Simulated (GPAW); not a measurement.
**CuO: density, localisation and related maps**

Input

```
from ase.dft.bandgap import bandgap
from ase.io import read, write
from ase.units import Bohr, GPa
from gpaw import GPAW, PW
from gpaw.elf import elf_from_dft_calculation

atoms = read('POSCAR')

calc = GPAW(mode=PW(800),
            xc='MGGA_X_R2SCAN+MGGA_C_R2SCAN',
            kpts={'size': (6, 6, 5), 'gamma': True},
            occupations={'name': 'fermi-dirac', 'width': 0.05},
            nbands=33,
            convergence={'density': 1e-05, 'energy': 1e-05},
            maxiter=150,
            txt='gpaw.txt')
atoms.calc = calc
energy = atoms.get_potential_energy()
forces = atoms.get_forces()
stress = atoms.get_stress()
calc.write('gs.gpw')
write('result.traj', atoms)
print(f'Energy: {energy:.6f} eV')
print('Forces (eV/A):')
print(forces.round(4))
print('Stress (GPa):', (stress / GPa).round(3))
print('Fermi level:', round(calc.get_fermi_level(), 4), 'eV')
print(f'Gap: {bandgap(calc)[0]:.4f} eV, direct: {bandgap(calc, direct=True)[0]:.4f} eV')

# fields on the real-space grid
write('density.cube', atoms, data=calc.get_pseudo_density() * Bohr**3)
write('potential.cube', atoms, data=calc.get_electrostatic_potential())
write('elf.cube', atoms, data=elf_from_dft_calculation(calc).data)
```

Run with:

```sh
OMP_NUM_THREADS=1 python run.py
```

Below, planes, directions and counts refer to the conventional cell (a = 3.42 Å, b = 3.42 Å, c = 4.26 Å, α = 90.00°, β = 90.00°, γ = 90.00°).

Space group P4₂/mmc; a generated structure, not necessarily the stable one; built by placing these elements on a known structure type; computed pressure about −6 GPa in this cell.

Theory: Kohn-Sham DFT of a periodic cell, r2SCAN, GPAW PAW data sets (gpaw-data 1.2.1) in GPAW.

The density is the valence pseudo-density of a PAW calculation; it isn't the true density close to the nuclei.

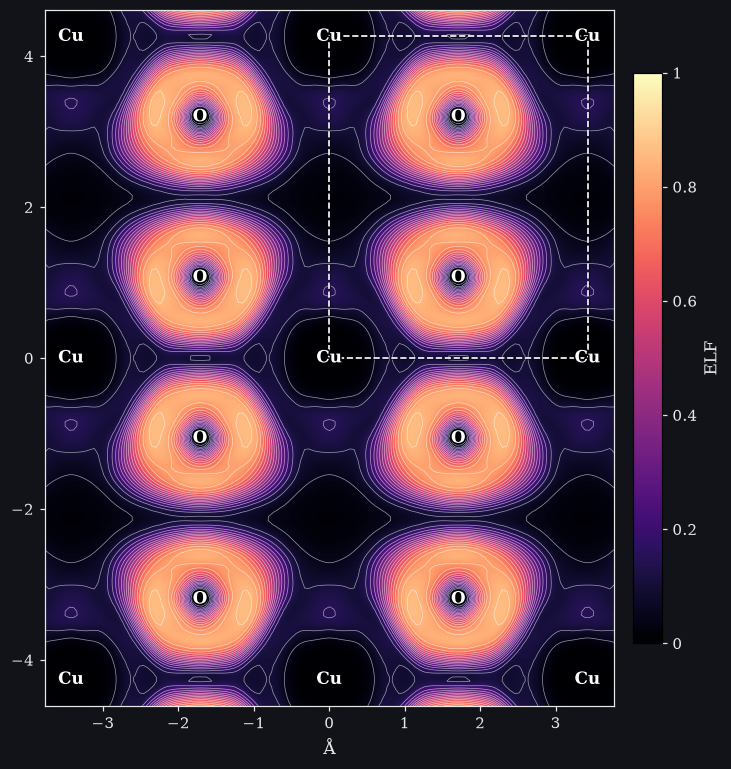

Figure 1. Electron localisation function on the (100) plane of the conventional cell.

Q: Interpret the plot.

A:
- Atoms in the plane: Cu and O.
- Cu–O (2.02 Å): the ELF peaks at about 0.85 in the valence shell of O, 0.6 Å from its nucleus, and is about 0.20 at the midpoint (no shared electron pair shows on this line).

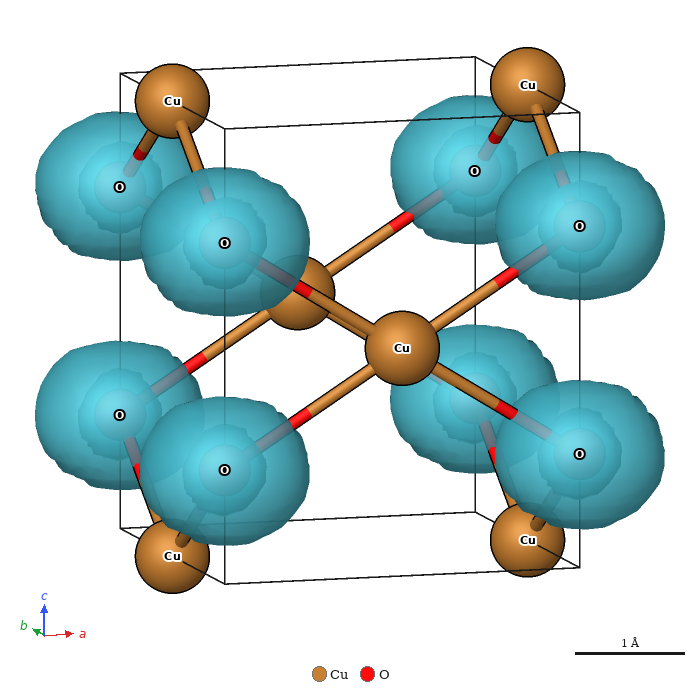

Figure 2. Isosurface of the electron localisation function at 0.75 (cyan), seen slightly off an axis. Core shells and regions of very low density are left out. Sticks mark near contacts.

Q: Describe the localisation domains.

A: The ELF exceeds this value in two regions wrapped around O (the valence shell of each), counted in one cell of 4 atoms. Any copies at cell faces, edges or corners count once.
